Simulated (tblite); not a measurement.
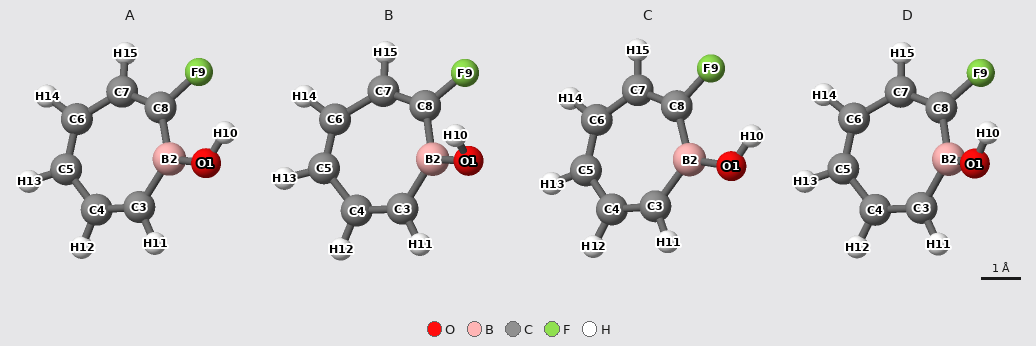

4 geometries from one relaxation of C₆H₆BFO, in shuffled order. A ball-and-stick model, seen at a tilt.

The calculation used GFN2-xTB geometry optimisation, gas phase (tblite). 

Order the frames from highest to lowest energy.

Answer. B, D, A, C. They are steps 0, 11, 36, 76, at +0.996 eV, +0.165 eV, +0.047 eV relative to the last. The energy falls by 0.996 eV in 76 geometry steps. The largest move after the best rigid fit is that of H10, 1.23 Å. Largest moves by element: H 1.23 Å, F 0.61 Å, C 0.31 Å, O 0.28 Å, B 0.17 Å. Near-neighbour distances that change, for instance: O1–B2 1.481 → 1.350 Å, C6–C7 1.485 → 1.417 Å, O1–H10 1.011 → 0.959 Å, C4–C5 1.476 → 1.423 Å. Bond angles that change, for instance: B2–O1–H10 106.9° → 115.1°, B2–C8–C7 125.5° → 131.4°, C3–B2–C8 126.5° → 121.5°. Among other motions, torsion angles change about O1–B2 by about 60°, B2–C3 by about 25°, B2–C8 by about 25°.

The GFN2-xTB geometry optimisation behind this (15 atoms in its input) took 0.46 s (wall time) on one thread of Arm Neoverse V1, with a peak memory of 0.17 GiB. The host was shared with other jobs.
